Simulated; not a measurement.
## How methods differ on CH4FSi (SMILES [CH2][SiH2]F)

CH4FSi: 7 atoms, total charge 0, spin state doublet. As SMILES, `[CH2][SiH2]F`. Geometry: optimised at B3LYP/def2-SVP. This is one conformer, not always the lowest.

```xyz
7

C    -0.8777    0.2853   -0.6195
Si    0.5946   -0.1558    0.3964
F     0.6590   -1.7773    0.5579
H    -1.5466   -0.4694   -1.0488
H    -1.1475    1.3243   -0.8435
H     0.5159    0.4377    1.7626
H     1.8637    0.2873   -0.2507
```

Each level gives the dissociation energy of the F3–Si2 bond into doublet F and singlet CH4Si (shapes relaxed at B3LYP/def2-SVP, no zero-point term) (eV). The values are calculated.

```
              level                    kind  program  value (eV)  CPU time (all runs)
      UHF/def2-TZVP            Hartree–Fock  unnamed        4.62                  2 s
 U-r2SCAN/def2-TZVP                meta-GGA  unnamed        5.25                 10 s
   UB3LYP/def2-TZVP           global hybrid  unnamed        5.04                5.4 s
 UPBE0-D4/def2-TZVP           global hybrid  unnamed        5.08                5.5 s
U-wB97M-V/def2-TZVP  range-separated hybrid  unnamed        5.11                 21 s
  UB2PLYP/def2-TZVP           double hybrid  unnamed        5.07                8.3 s
  RPA@PBE/def2-TZVP                     RPA  unnamed        4.52                8.5 s
     UMP2/def2-TZVP     perturbation theory  unnamed        5.24                2.9 s
```

The values span 4.52 to 5.25 eV. Hartree–Fock misses the correlation of the electron pair that is broken and comes out low. A fragment with an even electron count was run as a singlet and may have a lower triplet. Measured bond enthalpies also hold zero-point and thermal terms, a few tenths of an eV less. In so small a basis fixed costs decide the times, and correlated methods can beat functionals. CPU times are rough (shared hosts).

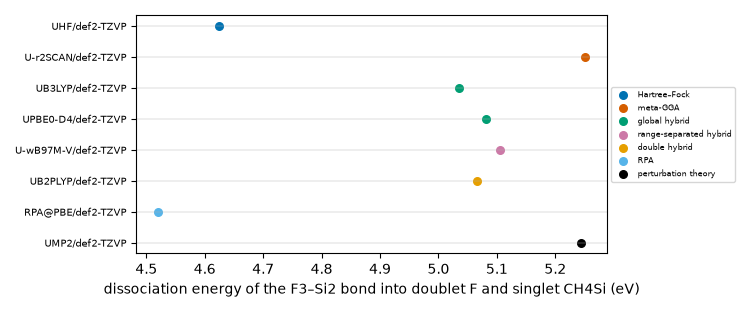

The values of the table, level by level.

Timing: 24 timed runs behind this took 0.08 to 15 s of wall time each (median 1.4 s), on one thread of Arm Neoverse V1. Launch command of the longest: `dft run in.yaml --threads 1 --pin off --max-ram 3480MiB --events-out events.jsonl --progress --plain --runs-dir runs`. The machines were shared with other jobs. The program was a development build.
